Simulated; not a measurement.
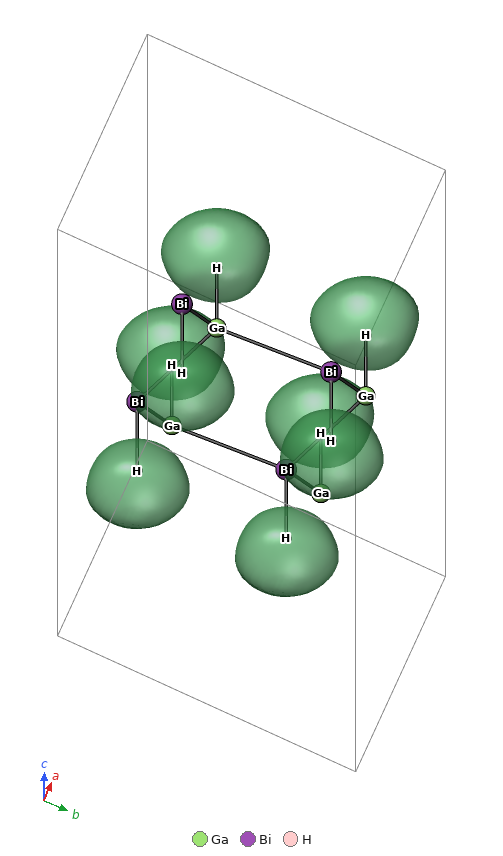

*GaBiH2 (slab). Isosurface of the electron localisation function at 0.75 (green), seen at an oblique angle. Core shells and regions of very low density are left out. Sticks mark near contacts.*

Theory: DFT PBE+D3(BJ), scalar-relativistic, plane waves, PAW.

Core electrons are frozen (PAW), and the valence fields are smoothed inside the atomic spheres.

### Describe the localisation domains.

At this value the surface marks out two regions around hydrogen nuclei, counted in one cell of 4 atoms. Counts are for one cell; the picture repeats the cell along the surface.

Values along the shortest contacts:
Ga–H (1.57 Å): the ELF climbs to about 1 towards the hydrogen. Bi–H (1.79 Å): the ELF climbs to about 1 towards the hydrogen.

Timing: the PBE+D3(BJ) single point behind this (4 atoms in its input) needed 19 s of wall time on one thread of Arm Neoverse V2, with a peak memory of 0.6 GiB. The host was shared, and the program was a development build.
